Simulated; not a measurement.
# Run report: CH$_{4}$AlCl, molecular dynamics (part 1 of 2)

CH$_{4}$AlCl, computed with RKS B3LYP/def2-TZVP.

It belongs to a series of runs on one base structure; here: dynamics from the last frame of an earlier run. Figures and captions count atoms from 1; the log counts them from 0 in places.

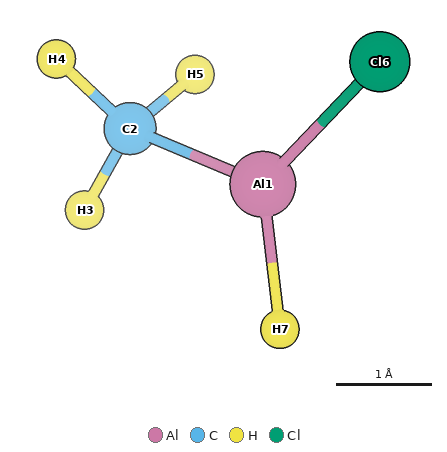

*The starting structure (ball-and-stick view, seen at a tilt; atoms are numbered from 1 in the order of the input). Sticks mark near contacts.*

Bond lengths as drawn: Al–C 1.98 Å, Al–Cl 2.14 Å, Al–H 1.55 Å and C–H 1.13 to 1.17 Å.

Input
```yaml
crystal:
  periodic: [false, false, false]
  atoms:
    - { symbol: Al, position_ang: [0.047145, 0.010365, 0.122389] }
    - { symbol: C, position_ang: [0.088493, -0.00044, 2.102813] }
    - { symbol: H, position_ang: [-0.935972, 0.101249, 2.566952] }
    - { symbol: H, position_ang: [0.697324, -0.840125, 2.584854] }
    - { symbol: H, position_ang: [0.650462, 1.008854, 2.270743] }
    - { symbol: Cl, position_ang: [1.757435, -0.053145, -1.162308] }
    - { symbol: H, position_ang: [-1.346861, 0.013679, -0.553416] }
basis:
  gaussian: { orbitals: def2-TZVP }
hamiltonian:
  xc: b3lyp
md:
  timestep: 0.5
  n_steps: 150
  ensemble: nvt_langevin
  temperature: 3000.0
  initial_velocities: maxwell_boltzmann
  seed: 298783
  friction: 0.005
```

Run as:
```bash
dft run input.yaml --threads 4 --pin off --max-ram 5120MiB --backend cpu --events-out ev --progress --plain --runs-dir out
```

What the program printed
```
Engine: dft, x86_64-unknown-linux-gnu
Functional definition: B3LYP
  parameter a0 = 0.2
  parameter ax = 0.72
  parameter ac = 0.81
  exchange = (1 - a0 - ax)*slater_x + ax*b88_x + a0*exact_x
  correlation = (1 - ac)*vwn_rpa_c + ac*lyp_c
878 factors; their error is unknown
mean field evaluation 1: about -20218.8001 eV, gradient 5.5e1 eV
mean field evaluation 2: about -20212.8225 eV, gradient 6.6e1 eV
mean field evaluation 4: about -20225.7069 eV, gradient 3.0e0 eV
mean field evaluation 8: about -20225.7257 eV, gradient 2.5e-2 eV
mean field evaluation 16: about -20225.7582 eV, gradient 5.0e-5 eV
mean field -20225.75822021 eV, -743.2829050813 hartree, gradient 5.0e-5 eV, S^2 0.000000; 0 other end points of the search recorded, 0 dependent functions left out
the calculation of the forces begins
reference -20225.75848278 eV, -743.2829147308 hartree; 20, 20 occupied and 109, 109 virtual orbitals, 878 factors
md step     0: t =     0.00 fs  T =  2571.4 K  F+E_penalty+E_count = -20225.75822021 eV  E_kin = 2.326680 eV  (25 SCF iters)
these checks for a lower state are left out or cut short: starts, cluster_reference, orbital_swaps, neighbouring_geometries, increment
878 factors; their error is unknown
mean field -20225.74316199 eV, -743.2823517019 hartree, gradient 7.4e-6 eV, S^2 0.000000; 0 other end points of the search recorded, 0 dependent functions left out
the calculation of the forces begins
reference -20225.74342352 eV, -743.2823613129 hartree; 20, 20 occupied and 109, 109 virtual orbitals, 878 factors
md step     1: t =     0.50 fs  T =  2536.5 K  F+E_penalty+E_count = -20225.74316199 eV  E_kin = 2.295083 eV  (30 SCF iters)
[... from here on the SCF iterations and repeated set-up lines of each step are left out, up to the last step ...]
md step     2: t =     1.00 fs  T =  2336.7 K  F+E_penalty+E_count = -20225.58708464 eV  E_kin = 2.114276 eV  (29 SCF iters)
md step     3: t =     1.50 fs  T =  1983.9 K  F+E_penalty+E_count = -20225.30092859 eV  E_kin = 1.795104 eV  (30 SCF iters)
md step     4: t =     2.00 fs  T =  1671.2 K  F+E_penalty+E_count = -20224.97545887 eV  E_kin = 1.512109 eV  (30 SCF iters)
md step     5: t =     2.50 fs  T =  1433.4 K  F+E_penalty+E_count = -20224.76288716 eV  E_kin = 1.296958 eV  (30 SCF iters)
md step     6: t =     3.00 fs  T =  1561.4 K  F+E_penalty+E_count = -20224.74575371 eV  E_kin = 1.412815 eV  (30 SCF iters)
md step     7: t =     3.50 fs  T =  1711.9 K  F+E_penalty+E_count = -20224.88245644 eV  E_kin = 1.548923 eV  (30 SCF iters)
md step     8: t =     4.00 fs  T =  1824.8 K  F+E_penalty+E_count = -20225.04342771 eV  E_kin = 1.651104 eV  (29 SCF iters)
md step     9: t =     4.50 fs  T =  1952.4 K  F+E_penalty+E_count = -20225.12547421 eV  E_kin = 1.766571 eV  (30 SCF iters)
md step    10: t =     5.00 fs  T =  1912.3 K  F+E_penalty+E_count = -20225.11439677 eV  E_kin = 1.730245 eV  (29 SCF iters)
md step    11: t =     5.50 fs  T =  1858.5 K  F+E_penalty+E_count = -20225.03057934 eV  E_kin = 1.681583 eV  (30 SCF iters)
md step    12: t =     6.00 fs  T =  1766.1 K  F+E_penalty+E_count = -20224.90378170 eV  E_kin = 1.597986 eV  (30 SCF iters)
md step    13: t =     6.50 fs  T =  1440.7 K  F+E_penalty+E_count = -20224.76444787 eV  E_kin = 1.303579 eV  (30 SCF iters)
md step    14: t =     7.00 fs  T =  1348.8 K  F+E_penalty+E_count = -20224.62691330 eV  E_kin = 1.220389 eV  (30 SCF iters)
md step    15: t =     7.50 fs  T =  1193.0 K  F+E_penalty+E_count = -20224.50189518 eV  E_kin = 1.079446 eV  (30 SCF iters)
md step    16: t =     8.00 fs  T =  1027.8 K  F+E_penalty+E_count = -20224.40940372 eV  E_kin = 0.930009 eV  (28 SCF iters)
md step    17: t =     8.50 fs  T =   991.9 K  F+E_penalty+E_count = -20224.37005398 eV  E_kin = 0.897500 eV  (31 SCF iters)
md step    18: t =     9.00 fs  T =  1020.6 K  F+E_penalty+E_count = -20224.39327383 eV  E_kin = 0.923415 eV  (32 SCF iters)
md step    19: t =     9.50 fs  T =  1130.5 K  F+E_penalty+E_count = -20224.46974213 eV  E_kin = 1.022873 eV  (30 SCF iters)
md step    20: t =    10.00 fs  T =  1351.5 K  F+E_penalty+E_count = -20224.60409433 eV  E_kin = 1.222899 eV  (30 SCF iters)
md step    21: t =    10.50 fs  T =  1573.3 K  F+E_penalty+E_count = -20224.78872893 eV  E_kin = 1.423513 eV  (30 SCF iters)
md step    22: t =    11.00 fs  T =  1732.8 K  F+E_penalty+E_count = -20224.98929302 eV  E_kin = 1.567886 eV  (30 SCF iters)
md step    23: t =    11.50 fs  T =  2041.3 K  F+E_penalty+E_count = -20225.18115696 eV  E_kin = 1.846969 eV  (30 SCF iters)
md step    24: t =    12.00 fs  T =  2264.4 K  F+E_penalty+E_count = -20225.32893583 eV  E_kin = 2.048900 eV  (28 SCF iters)
md step    25: t =    12.50 fs  T =  2377.5 K  F+E_penalty+E_count = -20225.37717563 eV  E_kin = 2.151219 eV  (30 SCF iters)
md step    26: t =    13.00 fs  T =  2266.7 K  F+E_penalty+E_count = -20225.28642969 eV  E_kin = 2.050944 eV  (29 SCF iters)
md step    27: t =    13.50 fs  T =  2064.2 K  F+E_penalty+E_count = -20225.08902190 eV  E_kin = 1.867769 eV  (30 SCF iters)
md step    28: t =    14.00 fs  T =  1806.6 K  F+E_penalty+E_count = -20224.90787823 eV  E_kin = 1.634629 eV  (30 SCF iters)
md step    29: t =    14.50 fs  T =  1799.8 K  F+E_penalty+E_count = -20224.85769334 eV  E_kin = 1.628540 eV  (30 SCF iters)
md step    30: t =    15.00 fs  T =  1921.6 K  F+E_penalty+E_count = -20224.97583976 eV  E_kin = 1.738738 eV  (30 SCF iters)
md step    31: t =    15.50 fs  T =  2117.8 K  F+E_penalty+E_count = -20225.16594474 eV  E_kin = 1.916261 eV  (30 SCF iters)
md step    32: t =    16.00 fs  T =  2360.2 K  F+E_penalty+E_count = -20225.29455385 eV  E_kin = 2.135568 eV  (30 SCF iters)
md step    33: t =    16.50 fs  T =  2367.1 K  F+E_penalty+E_count = -20225.29099196 eV  E_kin = 2.141771 eV  (30 SCF iters)
md step    34: t =    17.00 fs  T =  2232.3 K  F+E_penalty+E_count = -20225.16552513 eV  E_kin = 2.019818 eV  (30 SCF iters)
md step    35: t =    17.50 fs  T =  2105.0 K  F+E_penalty+E_count = -20224.96455294 eV  E_kin = 1.904610 eV  (27 SCF iters)
md step    36: t =    18.00 fs  T =  1855.5 K  F+E_penalty+E_count = -20224.72686608 eV  E_kin = 1.678855 eV  (30 SCF iters)
md step    37: t =    18.50 fs  T =  1593.2 K  F+E_penalty+E_count = -20224.48335532 eV  E_kin = 1.441588 eV  (30 SCF iters)
md step    38: t =    19.00 fs  T =  1314.7 K  F+E_penalty+E_count = -20224.25759898 eV  E_kin = 1.189581 eV  (30 SCF iters)
md step    39: t =    19.50 fs  T =  1102.4 K  F+E_penalty+E_count = -20224.08799096 eV  E_kin = 0.997511 eV  (30 SCF iters)
md step    40: t =    20.00 fs  T =  1002.5 K  F+E_penalty+E_count = -20223.99696007 eV  E_kin = 0.907056 eV  (30 SCF iters)
md step    41: t =    20.50 fs  T =  1061.8 K  F+E_penalty+E_count = -20223.99700492 eV  E_kin = 0.960742 eV  (30 SCF iters)
md step    42: t =    21.00 fs  T =  1200.2 K  F+E_penalty+E_count = -20224.10269021 eV  E_kin = 1.085968 eV  (31 SCF iters)
md step    43: t =    21.50 fs  T =  1449.5 K  F+E_penalty+E_count = -20224.29711305 eV  E_kin = 1.311532 eV  (30 SCF iters)
md step    44: t =    22.00 fs  T =  1778.2 K  F+E_penalty+E_count = -20224.55114675 eV  E_kin = 1.608916 eV  (31 SCF iters)
md step    45: t =    22.50 fs  T =  2079.0 K  F+E_penalty+E_count = -20224.82916111 eV  E_kin = 1.881090 eV  (31 SCF iters)
md step    46: t =    23.00 fs  T =  2495.7 K  F+E_penalty+E_count = -20225.10351818 eV  E_kin = 2.258173 eV  (30 SCF iters)
md step    47: t =    23.50 fs  T =  2786.1 K  F+E_penalty+E_count = -20225.34492418 eV  E_kin = 2.520956 eV  (30 SCF iters)
md step    48: t =    24.00 fs  T =  3026.8 K  F+E_penalty+E_count = -20225.50554508 eV  E_kin = 2.738679 eV  (30 SCF iters)
md step    49: t =    24.50 fs  T =  3207.4 K  F+E_penalty+E_count = -20225.54079160 eV  E_kin = 2.902096 eV  (30 SCF iters)
md step    50: t =    25.00 fs  T =  3120.7 K  F+E_penalty+E_count = -20225.41576275 eV  E_kin = 2.823676 eV  (30 SCF iters)
md step    51: t =    25.50 fs  T =  2743.2 K  F+E_penalty+E_count = -20225.14038269 eV  E_kin = 2.482081 eV  (29 SCF iters)
md step    52: t =    26.00 fs  T =  2484.6 K  F+E_penalty+E_count = -20224.83471461 eV  E_kin = 2.248112 eV  (30 SCF iters)
md step    53: t =    26.50 fs  T =  2183.1 K  F+E_penalty+E_count = -20224.65942676 eV  E_kin = 1.975329 eV  (27 SCF iters)
md step    54: t =    27.00 fs  T =  2151.9 K  F+E_penalty+E_count = -20224.64512366 eV  E_kin = 1.947115 eV  (30 SCF iters)
md step    55: t =    27.50 fs  T =  2312.8 K  F+E_penalty+E_count = -20224.69165969 eV  E_kin = 2.092631 eV  (30 SCF iters)
md step    56: t =    28.00 fs  T =  2282.0 K  F+E_penalty+E_count = -20224.71249777 eV  E_kin = 2.064811 eV  (30 SCF iters)
md step    57: t =    28.50 fs  T =  2080.7 K  F+E_penalty+E_count = -20224.69029966 eV  E_kin = 1.882663 eV  (30 SCF iters)
md step    58: t =    29.00 fs  T =  2165.3 K  F+E_penalty+E_count = -20224.62805490 eV  E_kin = 1.959223 eV  (30 SCF iters)
md step    59: t =    29.50 fs  T =  2038.2 K  F+E_penalty+E_count = -20224.52703161 eV  E_kin = 1.844188 eV  (30 SCF iters)
md step    60: t =    30.00 fs  T =  1909.5 K  F+E_penalty+E_count = -20224.40745037 eV  E_kin = 1.727725 eV  (30 SCF iters)
md step    61: t =    30.50 fs  T =  1835.2 K  F+E_penalty+E_count = -20224.29159227 eV  E_kin = 1.660518 eV  (31 SCF iters)
md step    62: t =    31.00 fs  T =  1685.2 K  F+E_penalty+E_count = -20224.19860027 eV  E_kin = 1.524842 eV  (31 SCF iters)
md step    63: t =    31.50 fs  T =  1652.1 K  F+E_penalty+E_count = -20224.15911467 eV  E_kin = 1.494869 eV  (30 SCF iters)
md step    64: t =    32.00 fs  T =  1626.9 K  F+E_penalty+E_count = -20224.19215877 eV  E_kin = 1.472045 eV  (30 SCF iters)
md step    65: t =    32.50 fs  T =  1830.7 K  F+E_penalty+E_count = -20224.28403362 eV  E_kin = 1.656470 eV  (30 SCF iters)
md step    66: t =    33.00 fs  T =  2022.4 K  F+E_penalty+E_count = -20224.42838304 eV  E_kin = 1.829909 eV  (30 SCF iters)
md step    67: t =    33.50 fs  T =  2106.2 K  F+E_penalty+E_count = -20224.60072554 eV  E_kin = 1.905751 eV  (30 SCF iters)
md step    68: t =    34.00 fs  T =  2306.8 K  F+E_penalty+E_count = -20224.77922843 eV  E_kin = 2.087248 eV  (30 SCF iters)
md step    69: t =    34.50 fs  T =  2472.7 K  F+E_penalty+E_count = -20224.96627019 eV  E_kin = 2.237304 eV  (29 SCF iters)
md step    70: t =    35.00 fs  T =  2607.0 K  F+E_penalty+E_count = -20225.14676600 eV  E_kin = 2.358836 eV  (29 SCF iters)
md step    71: t =    35.50 fs  T =  2841.9 K  F+E_penalty+E_count = -20225.29907110 eV  E_kin = 2.571377 eV  (28 SCF iters)
md step    72: t =    36.00 fs  T =  2949.8 K  F+E_penalty+E_count = -20225.38445739 eV  E_kin = 2.669072 eV  (27 SCF iters)
md step    73: t =    36.50 fs  T =  2952.5 K  F+E_penalty+E_count = -20225.36291162 eV  E_kin = 2.671502 eV  (28 SCF iters)
md step    74: t =    37.00 fs  T =  2781.7 K  F+E_penalty+E_count = -20225.23083224 eV  E_kin = 2.516953 eV  (28 SCF iters)
md step    75: t =    37.50 fs  T =  2568.9 K  F+E_penalty+E_count = -20225.04832433 eV  E_kin = 2.324388 eV  (30 SCF iters)
md step    76: t =    38.00 fs  T =  2390.9 K  F+E_penalty+E_count = -20224.92680261 eV  E_kin = 2.163317 eV  (30 SCF iters)
md step    77: t =    38.50 fs  T =  2428.3 K  F+E_penalty+E_count = -20224.94394227 eV  E_kin = 2.197153 eV  (30 SCF iters)
md step    78: t =    39.00 fs  T =  2441.0 K  F+E_penalty+E_count = -20225.06509194 eV  E_kin = 2.208650 eV  (30 SCF iters)
md step    79: t =    39.50 fs  T =  2670.1 K  F+E_penalty+E_count = -20225.18958691 eV  E_kin = 2.415984 eV  (30 SCF iters)
md step    80: t =    40.00 fs  T =  2554.4 K  F+E_penalty+E_count = -20225.21925617 eV  E_kin = 2.311306 eV  (30 SCF iters)
md step    81: t =    40.50 fs  T =  2691.4 K  F+E_penalty+E_count = -20225.12748265 eV  E_kin = 2.435251 eV  (30 SCF iters)
md step    82: t =    41.00 fs  T =  2519.0 K  F+E_penalty+E_count = -20224.94286827 eV  E_kin = 2.279198 eV  (30 SCF iters)
md step    83: t =    41.50 fs  T =  2330.3 K  F+E_penalty+E_count = -20224.72107782 eV  E_kin = 2.108478 eV  (30 SCF iters)
md step    84: t =    42.00 fs  T =  2185.7 K  F+E_penalty+E_count = -20224.50773379 eV  E_kin = 1.977665 eV  (29 SCF iters)
md step    85: t =    42.50 fs  T =  1979.1 K  F+E_penalty+E_count = -20224.33794708 eV  E_kin = 1.790685 eV  (29 SCF iters)
md step    86: t =    43.00 fs  T =  1952.0 K  F+E_penalty+E_count = -20224.23478972 eV  E_kin = 1.766167 eV  (29 SCF iters)
md step    87: t =    43.50 fs  T =  1838.4 K  F+E_penalty+E_count = -20224.19776043 eV  E_kin = 1.663398 eV  (30 SCF iters)
md step    88: t =    44.00 fs  T =  1741.9 K  F+E_penalty+E_count = -20224.20806963 eV  E_kin = 1.576063 eV  (29 SCF iters)
md step    89: t =    44.50 fs  T =  1768.7 K  F+E_penalty+E_count = -20224.25431305 eV  E_kin = 1.600367 eV  (29 SCF iters)
md step    90: t =    45.00 fs  T =  1925.6 K  F+E_penalty+E_count = -20224.32776289 eV  E_kin = 1.742307 eV  (29 SCF iters)
md step    91: t =    45.50 fs  T =  2147.0 K  F+E_penalty+E_count = -20224.42761118 eV  E_kin = 1.942621 eV  (28 SCF iters)
md step    92: t =    46.00 fs  T =  2245.5 K  F+E_penalty+E_count = -20224.54849013 eV  E_kin = 2.031793 eV  (30 SCF iters)
md step    93: t =    46.50 fs  T =  2403.4 K  F+E_penalty+E_count = -20224.67537738 eV  E_kin = 2.174683 eV  (30 SCF iters)
md step    94: t =    47.00 fs  T =  2380.7 K  F+E_penalty+E_count = -20224.78294875 eV  E_kin = 2.154109 eV  (29 SCF iters)
md step    95: t =    47.50 fs  T =  2461.7 K  F+E_penalty+E_count = -20224.84324637 eV  E_kin = 2.227384 eV  (29 SCF iters)
md step    96: t =    48.00 fs  T =  2425.9 K  F+E_penalty+E_count = -20224.82536264 eV  E_kin = 2.195001 eV  (29 SCF iters)
md step    97: t =    48.50 fs  T =  2379.9 K  F+E_penalty+E_count = -20224.73224034 eV  E_kin = 2.153336 eV  (29 SCF iters)
md step    98: t =    49.00 fs  T =  2355.3 K  F+E_penalty+E_count = -20224.63567625 eV  E_kin = 2.131103 eV  (29 SCF iters)
md step    99: t =    49.50 fs  T =  2393.2 K  F+E_penalty+E_count = -20224.63201280 eV  E_kin = 2.165399 eV  (29 SCF iters)
md step   100: t =    50.00 fs  T =  2652.1 K  F+E_penalty+E_count = -20224.77418372 eV  E_kin = 2.399659 eV  (28 SCF iters)
md step   101: t =    50.50 fs  T =  2883.8 K  F+E_penalty+E_count = -20224.99418230 eV  E_kin = 2.609344 eV  (29 SCF iters)
md step   102: t =    51.00 fs  T =  2968.1 K  F+E_penalty+E_count = -20225.15409208 eV  E_kin = 2.685613 eV  (29 SCF iters)
md step   103: t =    51.50 fs  T =  3116.1 K  F+E_penalty+E_count = -20225.19228459 eV  E_kin = 2.819513 eV  (29 SCF iters)
md step   104: t =    52.00 fs  T =  3053.4 K  F+E_penalty+E_count = -20225.11471564 eV  E_kin = 2.762817 eV  (29 SCF iters)
md step   105: t =    52.50 fs  T =  2784.9 K  F+E_penalty+E_count = -20224.95222916 eV  E_kin = 2.519846 eV  (29 SCF iters)
md step   106: t =    53.00 fs  T =  2331.3 K  F+E_penalty+E_count = -20224.73392104 eV  E_kin = 2.109394 eV  (30 SCF iters)
md step   107: t =    53.50 fs  T =  2006.1 K  F+E_penalty+E_count = -20224.48603958 eV  E_kin = 1.815166 eV  (30 SCF iters)
md step   108: t =    54.00 fs  T =  1616.5 K  F+E_penalty+E_count = -20224.24251441 eV  E_kin = 1.462644 eV  (30 SCF iters)
md step   109: t =    54.50 fs  T =  1269.3 K  F+E_penalty+E_count = -20224.03102756 eV  E_kin = 1.148503 eV  (30 SCF iters)
md step   110: t =    55.00 fs  T =  1120.0 K  F+E_penalty+E_count = -20223.87757911 eV  E_kin = 1.013374 eV  (30 SCF iters)
md step   111: t =    55.50 fs  T =  1023.0 K  F+E_penalty+E_count = -20223.81713286 eV  E_kin = 0.925593 eV  (29 SCF iters)
md step   112: t =    56.00 fs  T =  1082.9 K  F+E_penalty+E_count = -20223.84934975 eV  E_kin = 0.979866 eV  (31 SCF iters)
md step   113: t =    56.50 fs  T =  1208.4 K  F+E_penalty+E_count = -20223.93170126 eV  E_kin = 1.093373 eV  (31 SCF iters)
md step   114: t =    57.00 fs  T =  1317.2 K  F+E_penalty+E_count = -20224.04568255 eV  E_kin = 1.191825 eV  (30 SCF iters)
md step   115: t =    57.50 fs  T =  1432.1 K  F+E_penalty+E_count = -20224.18737496 eV  E_kin = 1.295804 eV  (30 SCF iters)
md step   116: t =    58.00 fs  T =  1574.4 K  F+E_penalty+E_count = -20224.34597469 eV  E_kin = 1.424572 eV  (30 SCF iters)
md step   117: t =    58.50 fs  T =  1864.5 K  F+E_penalty+E_count = -20224.51754036 eV  E_kin = 1.687075 eV  (30 SCF iters)
md step   118: t =    59.00 fs  T =  1993.8 K  F+E_penalty+E_count = -20224.68577362 eV  E_kin = 1.804023 eV  (30 SCF iters)
md step   119: t =    59.50 fs  T =  2144.8 K  F+E_penalty+E_count = -20224.82400668 eV  E_kin = 1.940649 eV  (30 SCF iters)
md step   120: t =    60.00 fs  T =  2287.5 K  F+E_penalty+E_count = -20224.90925192 eV  E_kin = 2.069818 eV  (30 SCF iters)
md step   121: t =    60.50 fs  T =  2417.8 K  F+E_penalty+E_count = -20224.90097109 eV  E_kin = 2.187638 eV  (30 SCF iters)
md step   122: t =    61.00 fs  T =  2273.3 K  F+E_penalty+E_count = -20224.75508796 eV  E_kin = 2.056931 eV  (30 SCF iters)
md step   123: t =    61.50 fs  T =  1975.0 K  F+E_penalty+E_count = -20224.48137164 eV  E_kin = 1.787016 eV  (30 SCF iters)
md step   124: t =    62.00 fs  T =  1616.9 K  F+E_penalty+E_count = -20224.19120373 eV  E_kin = 1.463035 eV  (29 SCF iters)
md step   125: t =    62.50 fs  T =  1539.3 K  F+E_penalty+E_count = -20224.06661229 eV  E_kin = 1.392816 eV  (30 SCF iters)
md step   126: t =    63.00 fs  T =  1638.1 K  F+E_penalty+E_count = -20224.17786278 eV  E_kin = 1.482203 eV  (30 SCF iters)
md step   127: t =    63.50 fs  T =  1933.5 K  F+E_penalty+E_count = -20224.40557244 eV  E_kin = 1.749499 eV  (30 SCF iters)
md step   128: t =    64.00 fs  T =  2188.2 K  F+E_penalty+E_count = -20224.56226000 eV  E_kin = 1.979883 eV  (30 SCF iters)
md step   129: t =    64.50 fs  T =  2171.4 K  F+E_penalty+E_count = -20224.56258691 eV  E_kin = 1.964711 eV  (30 SCF iters)
md step   130: t =    65.00 fs  T =  2021.1 K  F+E_penalty+E_count = -20224.44057796 eV  E_kin = 1.828708 eV  (30 SCF iters)
md step   131: t =    65.50 fs  T =  1843.0 K  F+E_penalty+E_count = -20224.26138961 eV  E_kin = 1.667588 eV  (28 SCF iters)
md step   132: t =    66.00 fs  T =  1670.1 K  F+E_penalty+E_count = -20224.07967572 eV  E_kin = 1.511109 eV  (31 SCF iters)
md step   133: t =    66.50 fs  T =  1505.4 K  F+E_penalty+E_count = -20223.92900551 eV  E_kin = 1.362135 eV  (31 SCF iters)
md step   134: t =    67.00 fs  T =  1399.0 K  F+E_penalty+E_count = -20223.82249818 eV  E_kin = 1.265825 eV  (30 SCF iters)
md step   135: t =    67.50 fs  T =  1287.7 K  F+E_penalty+E_count = -20223.75947537 eV  E_kin = 1.165109 eV  (30 SCF iters)
md step   136: t =    68.00 fs  T =  1406.6 K  F+E_penalty+E_count = -20223.73573239 eV  E_kin = 1.272717 eV  (31 SCF iters)
md step   137: t =    68.50 fs  T =  1361.6 K  F+E_penalty+E_count = -20223.74060955 eV  E_kin = 1.231965 eV  (31 SCF iters)
md step   138: t =    69.00 fs  T =  1503.9 K  F+E_penalty+E_count = -20223.76398960 eV  E_kin = 1.360791 eV  (30 SCF iters)
md step   139: t =    69.50 fs  T =  1608.3 K  F+E_penalty+E_count = -20223.79835107 eV  E_kin = 1.455183 eV  (30 SCF iters)
md step   140: t =    70.00 fs  T =  1650.1 K  F+E_penalty+E_count = -20223.84959942 eV  E_kin = 1.493022 eV  (30 SCF iters)
md step   141: t =    70.50 fs  T =  1730.4 K  F+E_penalty+E_count = -20223.92682280 eV  E_kin = 1.565697 eV  (30 SCF iters)
md step   142: t =    71.00 fs  T =  1841.5 K  F+E_penalty+E_count = -20224.04172983 eV  E_kin = 1.666245 eV  (30 SCF iters)
md step   143: t =    71.50 fs  T =  2069.2 K  F+E_penalty+E_count = -20224.21087044 eV  E_kin = 1.872260 eV  (30 SCF iters)
md step   144: t =    72.00 fs  T =  2326.5 K  F+E_penalty+E_count = -20224.43176727 eV  E_kin = 2.105078 eV  (30 SCF iters)
md step   145: t =    72.50 fs  T =  2712.0 K  F+E_penalty+E_count = -20224.69050028 eV  E_kin = 2.453848 eV  (30 SCF iters)
md step   146: t =    73.00 fs  T =  3071.2 K  F+E_penalty+E_count = -20224.96832377 eV  E_kin = 2.778901 eV  (30 SCF iters)
md step   147: t =    73.50 fs  T =  3370.2 K  F+E_penalty+E_count = -20225.22124397 eV  E_kin = 3.049381 eV  (31 SCF iters)
md step   148: t =    74.00 fs  T =  3572.8 K  F+E_penalty+E_count = -20225.37995744 eV  E_kin = 3.232721 eV  (30 SCF iters)
```

Time and hardware: the B3LYP/def2-TZVP dynamics run behind this (7 atoms in its input) took 59 s of wall time on 4 threads of AMD EPYC 9R45 (Zen 5), with a peak memory of 0.25 GiB. The host was shared, and the program was a development build.
